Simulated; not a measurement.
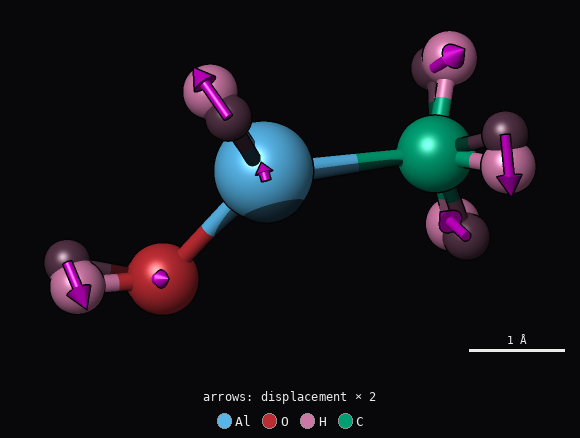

A relaxation of CH5AlO. The starting structure is drawn faded, the final one solid; purple arrows show the displacements, 2 times their true length. The two geometries are superimposed by the best rigid fit.

The picture is a ball-and-stick view, seen from a free direction.

The run prepares the start of a later molecular dynamics calculation, from a guessed geometry.

The calculation used RKS PBE-D4/6-31G*. (no spin polarisation; force threshold 0.02 eV/Å; at most 40 steps)

Q: Which element moves most?

A: Hydrogen: up to 0.35 Å, against 0.11 Å for aluminium.

Q: What did the optimiser do to the structure, and how much energy did it gain?

A: Over 13 accepted moves (17 points after the start) the energy falls by 2.66 kcal/mol. The largest force component goes from 1.3 to 0.0029 eV/Å. The line search rejected the trial steps at points 1, 8, 10, 12 of the run, counted from 0. The forces were under the threshold at step 7 (counted from 0), but the run went on from there. The largest move after the best rigid fit is that of an H atom, 0.35 Å. By element the largest moves are H 0.35 Å, Al 0.11 Å, O 0.11 Å, C 0.03 Å. Among the contacts that change: Al–H 1.560 → 1.611 Å, Al–O 1.780 → 1.734 Å, H–O 1.010 → 0.974 Å, Al–C 1.970 → 1.959 Å. Bond angles that change, for instance: Al–O–H 109.5° → 117.1°, C–Al–H 120.0° → 124.7°, H–C–H 109.4° → 106.6°. Among other motions, groups turn about Al–C by about 25°.

Timing: the PBE-D4/6-31G* relaxation behind this (8 atoms in its input) took 33 s on one thread of Intel Xeon Platinum 8259CL (Skylake/Cascade Lake), with a peak memory of 0.14 GiB. The command was `dft run input.yaml --threads 1 --pin off --max-ram 2048MiB --backend cpu --events-out ev --progress --plain --runs-dir out`. The host was shared, so the time is rough. The program was a development build.
